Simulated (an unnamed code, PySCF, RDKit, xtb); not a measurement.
# Solving C3H7LiSn, step by step, part 3 of 3

Only the formula C3H7LiSn is given. Aim: find the structure of lowest free energy at 298.15 K, then its properties.

xtb, the unnamed code and PySCF; isolated molecules.

## Step 14: Density, orbitals and dipole (PBE0/def2-TZVPD)

input.yaml

```yaml
crystal:
  periodic: [false, false, false]
  atoms:
    - {symbol: C, position_ang: [-0.792374, 0.693683, -0.785975]}
    - {symbol: C, position_ang: [-1.175458, -0.133920, 0.222403]}
    - {symbol: C, position_ang: [-1.440157, -1.613899, 0.126537]}
    - {symbol: Li, position_ang: [-2.456187, 1.923410, -0.099006]}
    - {symbol: Sn, position_ang: [-0.148080, 2.906634, -0.656057]}
    - {symbol: H, position_ang: [-0.677768, 0.214098, -1.781606]}
    - {symbol: H, position_ang: [-1.168874, 2.868586, 0.926422]}
    - {symbol: H, position_ang: [-1.860563, 3.209558, -1.382631]}
    - {symbol: H, position_ang: [-1.260521, 0.285064, 1.252172]}
    - {symbol: H, position_ang: [-1.360693, -1.976428, -0.917571]}
    - {symbol: H, position_ang: [-2.446633, -1.881760, 0.514997]}
    - {symbol: H, position_ang: [-0.712068, -2.183365, 0.744868]}
basis:
  gaussian:
    orbitals: def2-TZVPD
hamiltonian:
  xc: {name: PBE0}
output: {forces: true, orbitals: {seedname: orbitals}}
```

Started as:

```
$ dft run input.yaml --threads 2 --pin off --max-ram 4350MiB --events-out events.jsonl --progress --plain --runs-dir runs
```

Standard output, shortened:

```text
Warning: RAYON_NUM_THREADS=2 ignored (pool sized by the plan → 2); use --threads N
Functional definition: PBE0
  name "PBE0"
[...]
1532 factors; their error is unknown
[...]
mean field -9257.83685812 eV, -340.2192293486 hartree, gradient 2.2e-5 eV, S^2 0.000000; 0 other end points of the search recorded, 0 dependent functions left out
[...]
reference -9257.83691102 eV, -340.2192312929 hartree; 25, 25 occupied and 222, 222 virtual orbitals, 1532 factors
[...]
Atom 7 at    -1.860563     3.209558    -1.382631 Å, force     0.215611    -0.025054     0.071855 eV/Å
Atom 8 at    -1.260521     0.285064     1.252172 Å, force     0.059992    -0.197621    -0.534601 eV/Å
Atom 9 at    -1.360693    -1.976428    -0.917571 Å, force    -0.036451     0.198558     0.498845 eV/Å
Atom 10 at    -2.446633    -1.881760     0.514997 Å, force     0.466089     0.153220    -0.195723 eV/Å
Atom 11 at    -0.712068    -2.183365     0.744868 Å, force    -0.326970     0.291321    -0.293902 eV/Å
Dipole moment:    -0.683750    -0.504124     0.172577 e Å
```

It took 11 s on 2 threads of Arm Neoverse V1, shared host; peak memory 0.76 GiB.

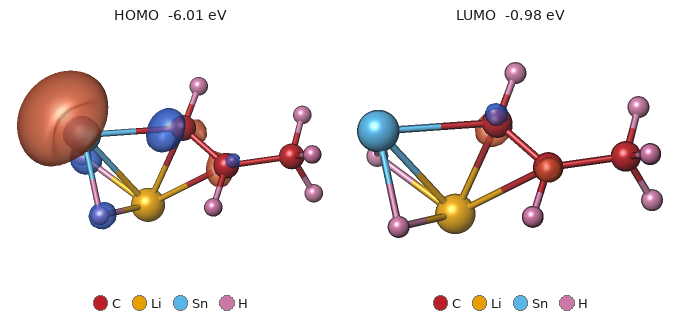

Frontier orbitals of this run, surfaces at ±0.2 Å^-3/2.

## Step 15: Frequencies after a tight-binding relaxation (GFN2-xTB)

start.xyz

```xyz
12
c077ar
C     -0.792374     0.693683    -0.785975
C     -1.175458    -0.133920     0.222403
C     -1.440157    -1.613899     0.126537
Li    -2.456187     1.923410    -0.099006
Sn    -0.148080     2.906634    -0.656057
H     -0.677768     0.214098    -1.781606
H     -1.168874     2.868586     0.926422
H     -1.860563     3.209558    -1.382631
H     -1.260521     0.285064     1.252172
H     -1.360693    -1.976428    -0.917571
H     -2.446633    -1.881760     0.514997
H     -0.712068    -2.183365     0.744868
```

Started as:

```
$ xtb start.xyz --gfn 2 --ohess tight
```

Standard output, shortened:

```text
[...]
         ::                     SUMMARY                     ::
         :::::::::::::::::::::::::::::::::::::::::::::::::::::
         :: total energy             -12.350552591157 Eh    ::
         :: gradient norm              0.000229362435 Eh/a0 ::
         :: HOMO-LUMO gap              3.506785554327 eV    ::
         ::.................................................::
         :: SCC energy               -12.511675230108 Eh    ::
         :: -> isotropic ES            0.025591728372 Eh    ::
         :: -> anisotropic ES          0.010127959333 Eh    ::
         :: -> anisotropic XC          0.005366360550 Eh    ::
         :: -> dispersion             -0.008834441565 Eh    ::
         :: repulsion energy           0.161122638951 Eh    ::
         :: add. restraining           0.000000000000 Eh    ::
         :: total charge              -0.000000000000 e     ::
         :::::::::::::::::::::::::::::::::::::::::::::::::::::
[...]
          | TOTAL ENERGY              -12.350552591155 Eh   |
          | TOTAL ENTHALPY            -12.262600460763 Eh   |
          | TOTAL FREE ENERGY         -12.305479505174 Eh   |
          | GRADIENT NORM               0.000229351336 Eh/α |
[...]
```

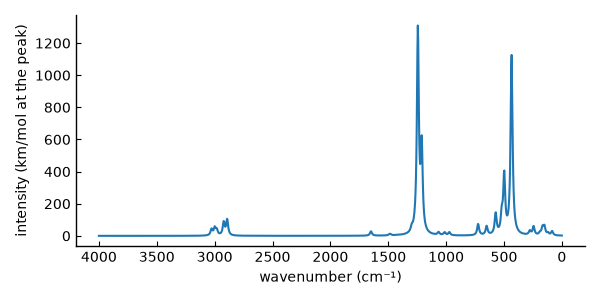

Harmonic infrared spectrum, unscaled, lines broadened by 10 cm⁻¹.

## Step 16: Electronic excitations (TD-PBE0/def2-SVPD)

An in-house driver calls PySCF's response routines at TD-PBE0/def2-SVPD; it has no typed input.

Standard output:

```text
coarse grid: 45960 points
cycle   1  E = -337.6751541179  dE = -2.074e+01  |g| = 2.947e+00  |ddm| = 1.730e+01
cycle   2  E = -272.5045606997  dE =  6.517e+01  |g| = 9.624e+00  |ddm| = 5.266e+01
cycle   3  E = -339.8577319397  dE = -6.735e+01  |g| = 8.031e-01  |ddm| = 5.096e+01
cycle   4  E = -340.0114314493  dE = -1.537e-01  |g| = 4.507e-01  |ddm| = 2.656e+00
cycle   5  E = -340.0783409829  dE = -6.691e-02  |g| = 1.638e-01  |ddm| = 1.167e+00
cycle   6  E = -340.0847835176  dE = -6.443e-03  |g| = 8.909e-02  |ddm| = 3.803e-01
cycle   7  E = -340.0871001376  dE = -2.317e-03  |g| = 2.299e-02  |ddm| = 1.748e-01
cycle   8  E = -340.0872330323  dE = -1.329e-04  |g| = 4.448e-03  |ddm| = 4.056e-02
cycle   9  E = -340.0872382132  dE = -5.181e-06  |g| = 1.880e-03  |ddm| = 1.062e-02
final grid: 96120 points
cycle  10  E = -340.0871910352  dE =  6.773e-07  |g| = 2.524e-03  |ddm| = 1.015e-02
cycle  11  E = -340.0871885333  dE =  2.502e-06  |g| = 3.956e-03  |ddm| = 9.372e-03
cycle  12  E = -340.0871927467  dE = -4.213e-06  |g| = 4.546e-04  |ddm| = 5.521e-03
cycle  13  E = -340.0871928041  dE = -5.744e-08  |g| = 5.764e-05  |ddm| = 7.729e-04
cycle  14  E = -340.0871928051  dE = -9.667e-10  |g| = 9.576e-06  |ddm| = 1.222e-04
converged SCF energy = -340.0871928051

Static polarisability (au): isotropic 103.871, principal 86.548 93.047 132.018

Singlet excitations
state   eV       nm        f      main configurations
  1   4.0460    306.4   0.04783   H->L 0.97
  2   4.7463    261.2   0.05581   H->L+1 0.91
  3   5.1054    242.8   0.02669   H-1->L 0.45, H->L+2 0.44
  4   5.2504    236.1   0.05173   H->L+3 0.34, H->L+2 0.31, H-1->L 0.25
  5   5.3222    233.0   0.14054   H->L+3 0.46, H-1->L 0.24, H->L+2 0.15
  6   5.3649    231.1   0.02799   H-2->L 0.74, H->L+3 0.13
  7   5.6803    218.3   0.10775   H->L+4 0.88
  8   5.7735    214.7   0.02320   H-1->L+1 0.67, H-2->L+1 0.12

Triplet excitations (Tamm-Dancoff, eV): 3.5542 3.9758 4.1514
```

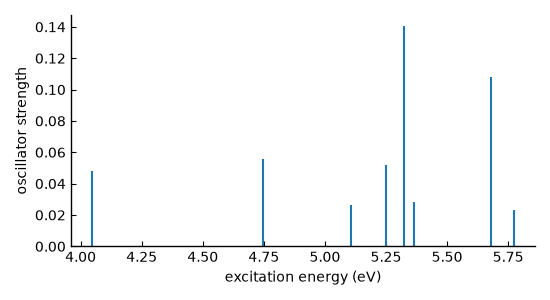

Vertical excitations as sticks.

The roots found:

| excited state | energy (eV) | strength |
| --- | --- | --- |
| 1 | 4.046 | 0.0478 |
| 2 | 4.746 | 0.0558 |
| 3 | 5.105 | 0.0267 |
| 4 | 5.250 | 0.0517 |
| 5 | 5.322 | 0.1405 |
| 6 | 5.365 | 0.0280 |
| 7 | 5.680 | 0.1077 |
| 8 | 5.774 | 0.0232 |

## Step 17: The cation at the same geometry (PBE0/def2-TZVPD)

input.yaml, as its differences from that of step 14:

```diff
@@ -18,4 +18,7 @@
     orbitals: def2-TZVPD
+total_charge: 1
+magnetization:
+  spin_polarized: true
+  initial_magnetization: 1
 hamiltonian:
   xc: {name: PBE0}
-output: {forces: true, orbitals: {seedname: orbitals}}
```

Started as:

```
$ dft run input.yaml --threads 2 --pin off --max-ram 4350MiB --events-out events.jsonl --progress --plain --runs-dir runs
```

Standard output, shortened:

```text
Warning: RAYON_NUM_THREADS=2 ignored (pool sized by the plan → 2); use --threads N
[... 2 set-up lines as earlier in the session ...]
[...]
1532 factors; their error is unknown
[...]
mean field -9250.00227836 eV, -339.9313138530 hartree, gradient 1.9e-5 eV, S^2 0.755686; 2 other end points of the search recorded, 0 dependent functions left out
reference -9250.00232720 eV, -339.9313156480 hartree; 25, 24 occupied and 222, 223 virtual orbitals, 1532 factors
Total energy: -9250.00232720 eV, -339.9313156480 hartree
```

Wall time 21 s (2 threads of Arm Neoverse V1, shared host); peak memory 0.89 GiB.

Difference from the parent: 7.83 eV.

## Step 18: The anion at the same geometry (PBE0/def2-TZVPD)

input.yaml, as its differences from that of step 17:

```diff
@@ -16,9 +16,6 @@
 basis:
-  gaussian:
-    orbitals: def2-TZVPD
-total_charge: 1
-magnetization:
-  spin_polarized: true
-  initial_magnetization: 1
-hamiltonian:
-  xc: {name: PBE0}
+  gaussian: {orbitals: def2-TZVPD}
+total_charge: -1
+magnetization: {spin_polarized: true, initial_magnetization: 1}
+hamiltonian: {xc: pbe0}
+scf: {lower_state_search: "off"}
```

Started as:

```
$ dft run input.yaml --threads 2 --pin off --max-ram 4350MiB --events-out events.jsonl --progress --plain --runs-dir runs
```

Standard output, shortened:

```text
Warning: RAYON_NUM_THREADS=2 ignored (pool sized by the plan → 2); use --threads N
[... 2 set-up lines as earlier in the session ...]
[...]
1532 factors; their error is unknown
[...]
mean field -9257.95901728 eV, -340.2237186151 hartree, gradient 2.5e-6 eV, S^2 0.750471; 0 other end points of the search recorded, 0 dependent functions left out
reference -9257.95908202 eV, -340.2237209941 hartree; 26, 25 occupied and 221, 222 virtual orbitals, 1532 factors
Total energy: -9257.95908202 eV, -340.2237209941 hartree
Checks for a lower state left out: stability, starts, cluster_reference, orbital_swaps, neighbouring_geometries, increment
```

It took 12 s on 2 threads of Arm Neoverse V1, shared host; peak memory 0.82 GiB.

Parent less the species with the added electron: 0.12 eV.

## Step 19: The triplet at the same geometry (PBE0/def2-TZVPD)

input.yaml, as its differences from that of step 18:

```diff
@@ -16,6 +16,9 @@
 basis:
-  gaussian: {orbitals: def2-TZVPD}
-total_charge: -1
-magnetization: {spin_polarized: true, initial_magnetization: 1}
-hamiltonian: {xc: pbe0}
-scf: {lower_state_search: "off"}
+  gaussian:
+    orbitals: def2-TZVPD
+total_charge: 0
+magnetization:
+  spin_polarized: true
+  initial_magnetization: 2
+hamiltonian:
+  xc: pbe0
```

Started as:

```
$ dft run input.yaml --threads 2 --pin off --max-ram 4350MiB --events-out events.jsonl --progress --plain --runs-dir runs
```

Standard output, shortened:

```text
Warning: RAYON_NUM_THREADS=2 ignored (pool sized by the plan → 2); use --threads N
[... 2 set-up lines as earlier in the session ...]
[...]
1532 factors; their error is unknown
[...]
mean field -9254.17461086 eV, -340.0846442442 hartree, gradient 1.4e-5 eV, S^2 2.005630; 7 other end points of the search recorded, 0 dependent functions left out
reference -9254.17466585 eV, -340.0846462651 hartree; 26, 24 occupied and 221, 223 virtual orbitals, 1532 factors
Total energy: -9254.17466585 eV, -340.0846462651 hartree
```

Wall time 55 s (2 threads of Arm Neoverse V1, shared host); peak memory 1.2 GiB.

It lies 3.66 eV above the singlet.

## Step 20: What came out

What follows sums up all 3 parts.

| quantity | value |
| --- | --- |
| lowest structure found | hydrogen-bridged, singlet, C1 |
| next finalist | [H]1[CH2][Sn]2[H][Li]13[CH2][CH]23 ‡, singlet, 1.2 kcal/mol higher in G |
| share at equilibrium, among the finalists | 89.2 % |
| funnel | 105 starts, 93 minima at GFN2-xTB, 20 screening runs, 4 rescued, 3 relaxed, 3 ranked |
| harmonic wavenumbers, lowest and highest (PBE-D3(BJ)/def2-SVP) | 100 and 3067 cm⁻¹ |
| rotational constants, same geometry | 0.3834, 0.03771, 0.03615 cm⁻¹ |
| dipole moment (PBE0/def2-TZVPD) | 4.16 D |
| HOMO energy (PBE0/def2-TZVPD) | -6.01 eV |
| LUMO energy (PBE0/def2-TZVPD) | -0.98 eV |
| HOMO–LUMO gap (PBE0/def2-TZVPD) | 5.04 eV |
| lowest excitation (TD-PBE0/def2-SVPD) | 4.05 eV (f = 0.048) |
| strongest of the states computed, same level | 5.32 eV (f = 0.141) |
| lowest triplet excitation, same level, Tamm-Dancoff | 3.55 eV |
| vertical ionisation energy | 7.83 eV |
| vertical electron affinity | 0.12 eV |
| vertical triplet less singlet | +3.66 eV |

**Reading.** a hydrogen-bridged structure, in which H7 bridges Sn5 and Li4 (1.884 and 1.898 Å); H8 bridges Sn5 and Li4 (1.885 and 1.912 Å) comes out lowest. Its margin of 1.2 kcal/mol is inside the likely error of CCSD(T)/def2-SVP + MP2/def2-TZVPP - MP2/def2-SVP with harmonic terms (about 1.5 kcal/mol), so the order of the first two is not settled. PBE-D3(BJ)/def2-SVP, HF/def2-SVP and MP2/def2-SVP already put its bonding pattern lowest among the structures in one piece. Spin-orbit coupling, which matters for elements this heavy, is left out. 16 minima inside the window were never screened. Lowest found is not proven lowest: the search is finite, and each finalist counts with one conformer. Patterns outside the rules of the enumeration were met only by chance. Bonds to the alkali or alkaline-earth atom are largely ionic, and its place along soft bends is ill-defined. The lowest isomer need not be the one that is made and kept in a bottle, which depends on barriers.

‡ marks the bonded skeleton alone, with all bonds drawn single: no Lewis structure was assigned that passes a check against the bond lengths.
